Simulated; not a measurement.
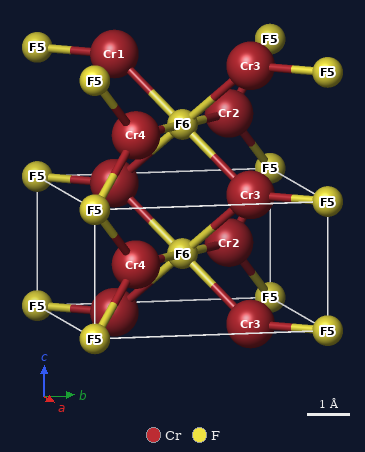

Starting structure of a crystal of Cr2F (built on the rutile_136 type). A ball-and-stick model of the cell of the calculation, repeated 1 × 1 × 2 with one cell outlined, seen slightly off an axis.

Case: anti-rutile type (P4_2/mnm, No. 136).

Method: DFT PBE, scalar-relativistic, plane waves, PAW.

Input file:
```yaml
crystal:
  lattice:
    - [5.7430960094, 0.0, 0.0]
    - [0.0, 5.7430960094, 0.0]
    - [0.0, 0.0, 3.1236947466]
  atoms:
    - { symbol: Cr, position: [0.2653910723, 0.2653910723, 0.0], spin: 3.81 }
    - { symbol: Cr, position: [0.2346089277, 0.7653910723, 0.5], spin: 3.81 }
    - { symbol: Cr, position: [0.7346089277, 0.7346089277, 0.0], spin: 3.81 }
    - { symbol: Cr, position: [0.7653910723, 0.2346089277, 0.5], spin: 3.81 }
    - { symbol: F, position: [0.0, 0.0, 0.0] }
    - { symbol: F, position: [0.5, 0.5, 0.5] }
basis:
  ecutwfc: 420
kpoints:
  mp_grid: { grid: [8, 8, 12] }
hamiltonian:
  xc: pbe
scf:
  occupations: { method: gaussian, width: 0.1 }
output:
  forces: true
  stress: true
  eigenvalues: true
  populations: true
magnetization:
  spin_polarized: true
relax:
  adjacent_minimum: "off"
  f_tol: 0.01
  max_steps: 80
  cell: { stress_tol: 0.05 }
```

Run as
```bash
dft run input.yaml --threads 1 --pin off --max-ram 2560MiB --backend cpu --events-out ev --progress --plain --runs-dir out
```

Predict the outcome.

Answer. The atoms keep their places relative to the cell (all moves are under 0.005 Å). The drawn cell changes at constant volume: a = b 5.743 → 5.726 Å (−0.3 %), c 3.124 → 3.142 Å (+0.6 %). Among the contacts that change: Cr1–F5 2.155 → 2.149 Å. The space group stays P4_2/mnm (No. 136). Over 3 accepted moves (5 points after the start) the energy falls by 0.6 meV per cell of the calculation. Largest force component: 0.0057 eV/Å at the start, 0.00073 eV/Å at the end. Pressure: −0.06 GPa at the start and 0.00 GPa at the end. At 2 points the geometry stayed and the basis and grid were re-selected for the new cell (energy shift of 0.1 meV per cell of the calculation at most each time). The run may lie on a higher electronic state than the lowest, so the end point isn't shown to be the ground-state structure. The run took 5 min on 1 thread of Intel(R) Xeon(R) CPU @ 2.60GHz (Ice Lake) (shared host), peak memory 1 GiB.

History of the run:

| step | E − E(0), meV/atom | largest force component, eV/Å | pressure, GPa | volume, Å³/atom | note |
| --- | --- | --- | --- | --- | --- |
| 0 | 0.00 | 0.0057 | -0.06 | 17.172 |  |
| 1 | -0.06 | 0.0055 | -0.06 | 17.175 |  |
| 2 | -0.11 | 0.0034 | 0.02 | 17.156 |  |
| 3 | -0.10 | 0.0034 | 0.02 | 17.156 | same geometry, new basis |
| 4 | -0.08 | 0.0007 | -0.01 | 17.168 |  |
| 5 | -0.10 | 0.0007 | 0.00 | 17.168 | same geometry, new basis |

Final geometry:

```xyz
6
Lattice="5.7261 0.0000 0.0000 0.0000 5.7261 0.0000 0.0000 0.0000 3.1417" Properties=species:S:1:pos:R:3 pbc="T T T"
Cr    1.5196    1.5196    3.1417
Cr    1.3434    4.3826    1.5708
Cr    4.2065    4.2065    3.1417
Cr    4.3826    1.3434    1.5708
F     0.0000    0.0000    3.1417
F     2.8630    2.8630    1.5708
```
